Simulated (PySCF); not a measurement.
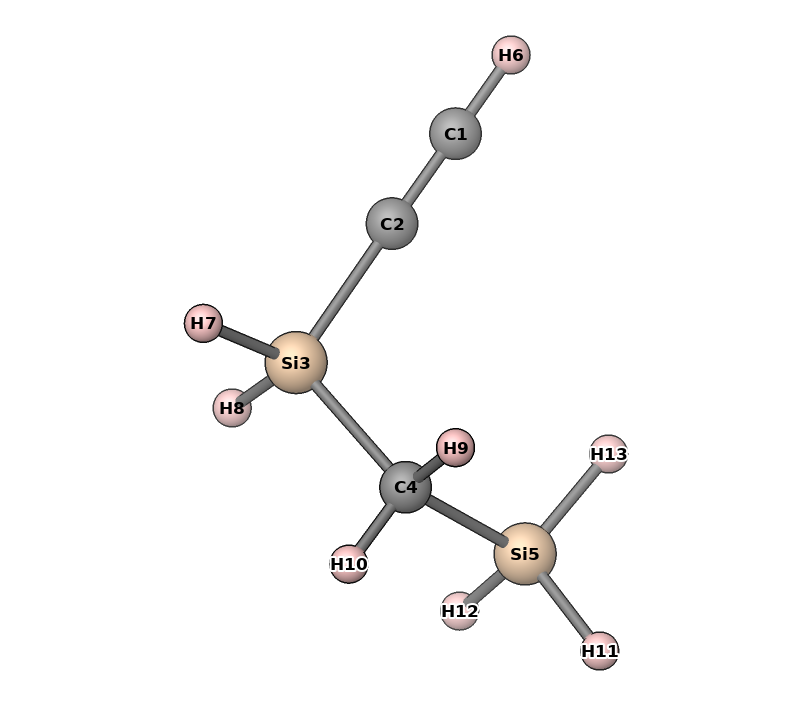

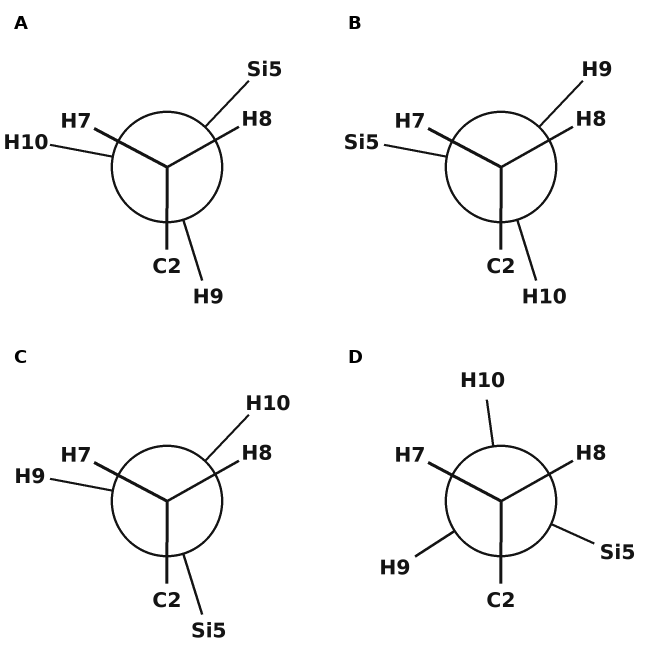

Distant atoms are faded towards the background colour. Bonds that would overlap in a projection are set slightly apart. The geometry was computed by an optimisation with GFN2-xTB. No frequency run is at hand to confirm it as a minimum.

> Which Newman projection shows the view along Si3–C4, with Si3 in front?

D. The torsion angle C2–Si3–C4–Si5 is −65°, synclinal (gauche).

Cost: the TDDFT CAM-B3LYP/def2-SVPD run behind this (13 atoms in its input) took 29 s of wall time on one thread of Intel Xeon Platinum 8488C, with a peak memory of 0.75 GiB. The host was shared, so the time is rough.
